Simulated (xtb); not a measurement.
# CH5BFNSi (SMILES FCB1N[SiH2]1): GFN2-xTB (ddCOSMO acetonitrile)

We compute a structure relaxation of CH5BFNSi. 

The calculation is run with xtb 6.7.1.

6 further runs of the same task are left out: 1 that didn't finish, 5 set aside as unsound or not needed.

## (1) The structure to begin with

CH5BFNSi: 10 atoms, total charge 0, spin state singlet. As SMILES, `FCB1N[SiH2]1`. All atoms were displaced at random from a relaxed shape. The run starts from this shape.

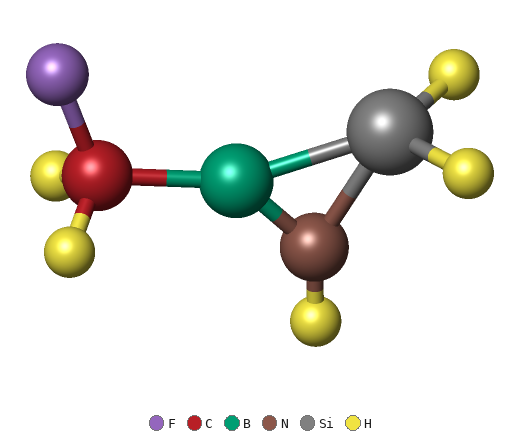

Viewed from a chosen angle; fluorine purple, carbon red, boron teal, nitrogen brown, silicon grey, hydrogen yellow.

## (2) A structure relaxation at GFN2-xTB (ddCOSMO acetonitrile)

xtb.inp reads:

```
$opt
   microcycle=10
   exact rf
$end
```

mol.xyz reads:

```xyz
10

F      0.182779     2.123100     1.583187
C     -0.043554     0.719616     1.588595
B      0.033730     0.030894     0.103123
N     -0.153040    -1.147234    -0.456535
Si     0.219324    -0.081864    -1.776302
H      0.713777     0.217000     2.248298
H     -1.047363     0.598164     2.014072
H     -0.366457    -2.059154    -0.151415
H     -0.774547    -0.041644    -2.752544
H      1.522866    -0.514681    -2.411324
```

On the command line:

```bash
$ xtb mol.xyz -o sloppy -I xtb.inp -c 0 --gfn2 --cosmo acetonitrile > mol.out 2> xtb.err
```

What it wrote:

```text
* xtb version 6.7.1
[...]
      * Solvation model:               COSMO
        Solvent                        acetonitrile
[...]
        Solvent mass                       4.1050E+01 g/mol
[...]
          :  # basis functions                  31          :
[...]
          :  # electrons                        28          :
[...]
          :  Hamiltonian                  GFN2-xTB          :
[...]
          :  net charge                          0          :
          :  unpaired electrons                  0          :
[...]
   *** convergence criteria satisfied after 15 iterations ***
[...]
   *** GEOMETRY OPTIMIZATION CONVERGED AFTER 5 ITERATIONS ***
[...]
   *** convergence criteria satisfied after 3 iterations ***
[...]
         ::                     SUMMARY                     ::
         :::::::::::::::::::::::::::::::::::::::::::::::::::::
         :: total energy             -15.300748269685 Eh    ::
         :: total w/o Gsasa/hb       -15.290631917350 Eh    ::
         :: gradient norm              0.003219739510 Eh/a0 ::
         :: HOMO-LUMO gap              3.864553499510 eV    ::
         ::.................................................::
         :: SCC energy               -15.434185024018 Eh    ::
         :: -> isotropic ES            0.058953091258 Eh    ::
         :: -> anisotropic ES          0.000666742508 Eh    ::
         :: -> anisotropic XC         -0.001729348286 Eh    ::
         :: -> dispersion             -0.004810354804 Eh    ::
         :: -> Gsolv                  -0.016244263785 Eh    ::
         ::    -> Gelec               -0.006127911450 Eh    ::
         ::    -> Gsasa               -0.010116352335 Eh    ::
         ::    -> Ghb                  0.000000000000 Eh    ::
         ::    -> Gshift               0.000000000000 Eh    ::
[...]
        14        2.0000           -0.3472575              -9.4494 (HOMO)
        15                         -0.2052377              -5.5848 (LUMO)
[...]
     #   Z          covCN         q      C6AA      α(0)
     1   9 F        0.781    -0.320    12.553     4.185
     2   6 C        3.528     0.028    21.318     6.791
     3   5 B        2.687     0.201    18.465     7.217
     4   7 N        2.518    -0.396    30.291     8.174
     5  14 Si       3.599     0.436    99.713    19.180
     6   1 H        0.924     0.056     2.241     2.341
     7   1 H        0.924     0.056     2.248     2.345
     8   1 H        0.860     0.128     1.558     1.956
     9   1 H        0.917    -0.095     5.399     3.634
    10   1 H        0.917    -0.095     5.385     3.629
[...]
molecular dipole:
                 x           y           z       tot (Debye)
 q only:       -0.024      -0.686      -0.661
   full:       -0.153      -1.056      -0.278       2.803
molecular quadrupole (traceless):
[...]
          | TOTAL ENERGY              -15.300748269685 Eh   |
          | GRADIENT NORM               0.003219739510 Eh/α |
          | HOMO-LUMO GAP               3.864553499510 eV   |
           -------------------------------------------------
[...]
```

Standard error:

```text
normal termination of xtb
```

It also wrote xtbopt.xyz:

```text
10
 energy: -15.300748269685 gnorm: 0.003219739510 xtb: 6.7.1
F            0.19720650210440        2.08558029439144        1.63637458696764
C           -0.04939969211426        0.70532536604180        1.56184398566554
B            0.03525995501867        0.11131230441290        0.09857011695252
N           -0.14717698167301       -1.15187626155428       -0.42552601787607
Si           0.27854285719008       -0.06304824633979       -1.78270242447390
H            0.68640152528782        0.24988389891279        2.23231729785884
H           -1.04124900508672        0.57081772308331        2.00571736595599
H           -0.38063840868191       -2.08170126407682       -0.11716749635691
H           -0.79880889860888       -0.05409957215840       -2.78252220672745
H            1.50737714656380       -0.52799724271297       -2.43775020796619
```

Wall time 0.29 s (1 thread of Intel Xeon 6975P-C (Granite Rapids), shared host).

The path in brief:

```csv
step,energy from the first frame kept (eV)
0,0.0000
1,-0.2728
2,-0.3052
3,-0.3081
4,-0.3093
```

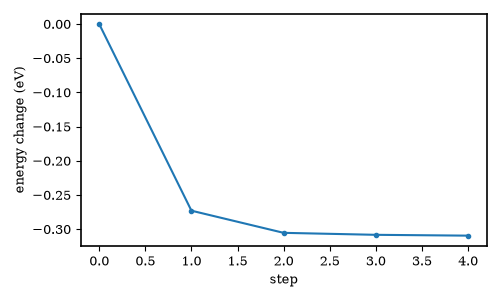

Energy along the run.

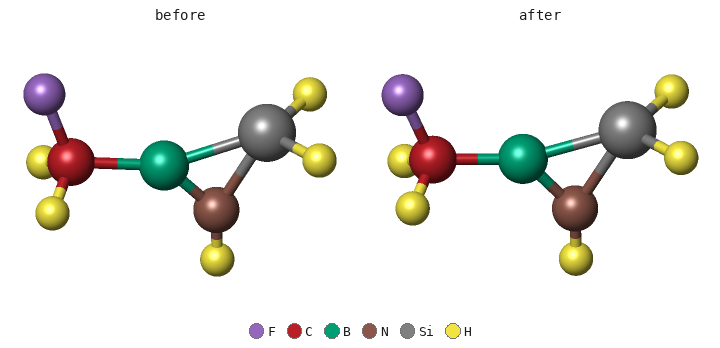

Before and after, at one scale.

After the run. Bond lengths: F1–C2 1.404 Å, C2–B3 1.582 Å, B3–N4 1.380 Å, B3–Si5 1.905 Å, N4–Si5 1.791 Å, C2–H6 1.095 Å, C2–H7 1.095 Å, N4–H8 1.007 Å, Si5–H9 1.470 Å, Si5–H10 1.468 Å. Some angles: F1–C2–B3 114.1°, C2–B3–N4 133.5°, C2–B3–Si5 162.7°, N4–B3–Si5 63.8°, B3–N4–Si5 72.5°, B3–Si5–N4 43.7°, F1–C2–H6 105.0°, F1–C2–H7 105.0°, B3–C2–H6 112.0°, B3–C2–H7 112.2°.

## (3) Outcome

At GFN2-xTB (ddCOSMO acetonitrile):

| quantity | value |
| --- | --- |
| total energy at the end | -15.30075 Eh |
| dipole moment | 2.80 D |
| HOMO energy | -9.45 eV |
| LUMO energy | -5.58 eV |
| HOMO–LUMO gap | 3.86 eV |
| dispersion energy | -12.63 kJ/mol |
| solvent term in the energy | -42.6 kJ/mol |
| mean polarisability (D4 model) | 59.5 bohr³ |

In words: At the final geometry: Bond lengths: F1–C2 1.404 Å, C2–B3 1.582 Å, B3–N4 1.380 Å, B3–Si5 1.905 Å, N4–Si5 1.791 Å, C2–H6 1.095 Å, C2–H7 1.095 Å, N4–H8 1.007 Å, Si5–H9 1.470 Å, Si5–H10 1.468 Å. Some angles: F1–C2–B3 114.1°, C2–B3–N4 133.5°, C2–B3–Si5 162.7°, N4–B3–Si5 63.8°, B3–N4–Si5 72.5°, B3–Si5–N4 43.7°, F1–C2–H6 105.0°, F1–C2–H7 105.0°, B3–C2–H6 112.0°, B3–C2–H7 112.2°. The optimisation took 5 steps and changed the energy by -0.309 eV.
